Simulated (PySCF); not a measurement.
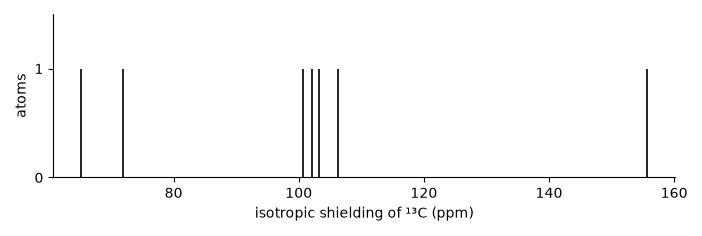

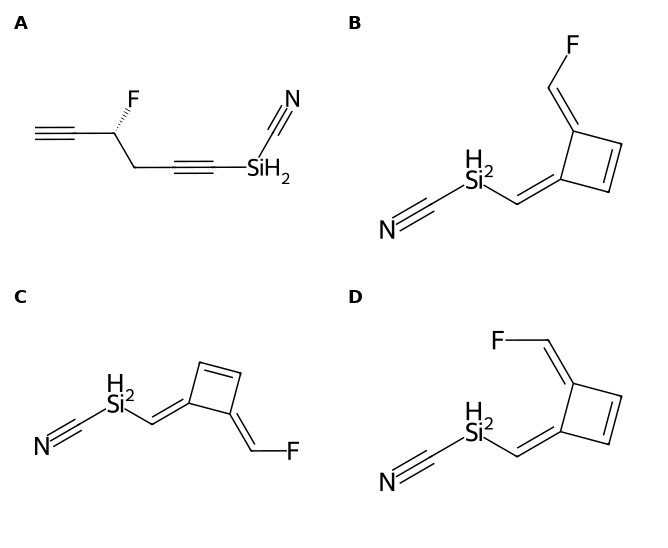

The sticks are computed shieldings of one of the molecules, for one fixed geometry (GFN2-xTB) with near-equal lines merged to their mean. Low shielding means a high chemical shift. Method: GIAO PBE0/pcSseg-1 NMR shielding, non-relativistic, gas phase (PySCF 2.14.0).

> Match the spectrum to a structure.

A, `C#C[C@H](F)CC#C[SiH2]C#N`. Its 7 C atoms give lines at 65.3, 72.0, 100.7, 102.2, 103.3, 106.3, 155.6 ppm.

The geometry is semi-empirical. Around Si such bond lengths and angles can be off by a tenth of an ångström or more and by several degrees, and values that hang on the shape move with them.

Time and hardware: 4 timed runs behind this (PBE0/pcSseg-1 NMR shielding; inputs of 16 atoms) needed 70 to 87 s of wall time each, on one thread of Arm Neoverse N1. The hosts were shared with other jobs.
